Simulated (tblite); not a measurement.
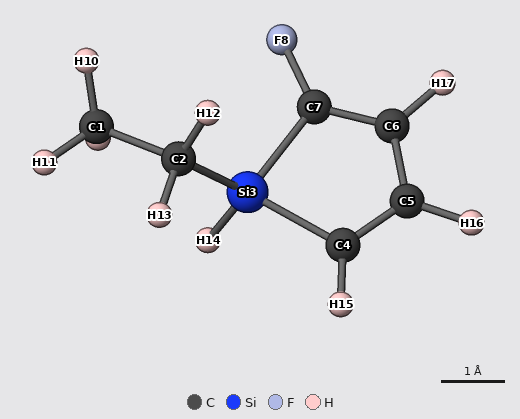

C₆H₉FSi, before the relaxation. Style: ball-and-stick. Shown from a free direction.

All numbers below come from GFN2-xTB geometry optimisation, gas phase in tblite 0.8.0.

```xyz
17

C     2.5675    0.4536   -0.2264
C     1.3402   -0.3087   -0.7512
Si    0.0431   -0.3167    0.5367
C    -1.4016   -1.3936    0.1198
C    -2.4576   -0.6490    0.0124
C    -2.2942    0.7362    0.1909
C    -1.0896    1.1654    0.4739
F    -0.6473    2.4307    0.7100
H     2.3865    0.7176    0.8389
H     2.7824    1.3324   -0.8537
H     3.4419   -0.1943   -0.2416
H     0.9849    0.0880   -1.7178
H     1.7158   -1.3604   -0.9044
H     0.5106   -0.5850    1.8915
H    -1.3089   -2.4654    0.0285
H    -3.4486   -1.1111   -0.2300
H    -3.1321    1.4722    0.1127
```

Where does the relaxation end?

Answer. After 87 geometry steps the energy has fallen by 15.2 kcal/mol. The largest move after the best rigid fit is that of H11, 1.05 Å. Largest moves by element: H 1.05 Å, C 0.29 Å, Si 0.18 Å, F 0.06 Å. Some distances before and after: C2–Si3 1.828 → 1.903 Å, C5–C6 1.406 → 1.453 Å, C4–C5 1.297 → 1.339 Å, C5–H16 1.120 → 1.081 Å. Among the angles between lasting bonds that change: C6–C7–F8 129.9° → 122.2°, C5–C4–H15 129.3° → 121.9°, Si3–C4–H15 122.0° → 128.2°. Among other motions, torsion angles change about C1–C2 by about 55°. Cost: 1.1 s on 1 thread of Arm Neoverse N1, with other jobs on the host.

Step by step:

```
step  E − E(0), kcal/mol
   0                0.00
   1               -5.45
   2               -7.54
   3               -8.35
   4               -9.64
   5              -10.26
   6              -10.75
   7              -11.04
   8              -11.23
   9              -11.40
  10              -11.59
  14              -11.94
  18              -12.08
  22              -12.13
  26              -12.17
  30              -12.21
  34              -12.29
  38              -12.50
  42              -12.06
  46              -13.96
  51              -14.31
  55              -14.44
  59              -14.53
  63              -14.70
  67              -14.86
  71              -15.02
  75              -15.11
  79              -15.16
  83              -15.18
  87              -15.18
```

Final geometry:

```xyz
17

C     2.5429    0.5591   -0.2886
C     1.4891   -0.5018   -0.5920
Si    0.0419   -0.4593    0.6423
C    -1.4918   -1.4299    0.1351
C    -2.5172   -0.5919   -0.0649
C    -2.2648    0.8268    0.1228
C    -1.0119    1.1185    0.4847
F    -0.6012    2.3863    0.6996
H     2.9657    0.4091    0.7020
H     2.1083    1.5548   -0.3234
H     3.3529    0.5149   -1.0149
H     1.1148   -0.3574   -1.6072
H     1.9554   -1.4875   -0.5679
H     0.4590   -0.6816    2.0300
H    -1.5972   -2.4949    0.0187
H    -3.5077   -0.9098   -0.3580
H    -3.0452    1.5564   -0.0280
```

The end point in the same view:

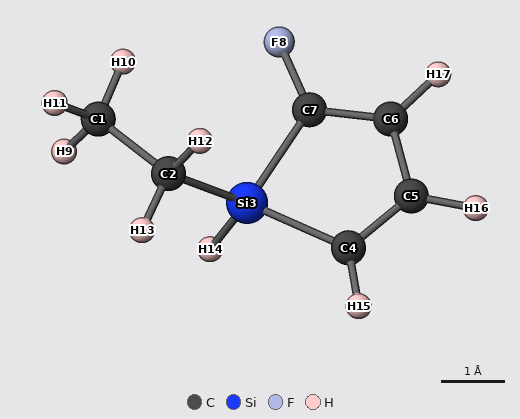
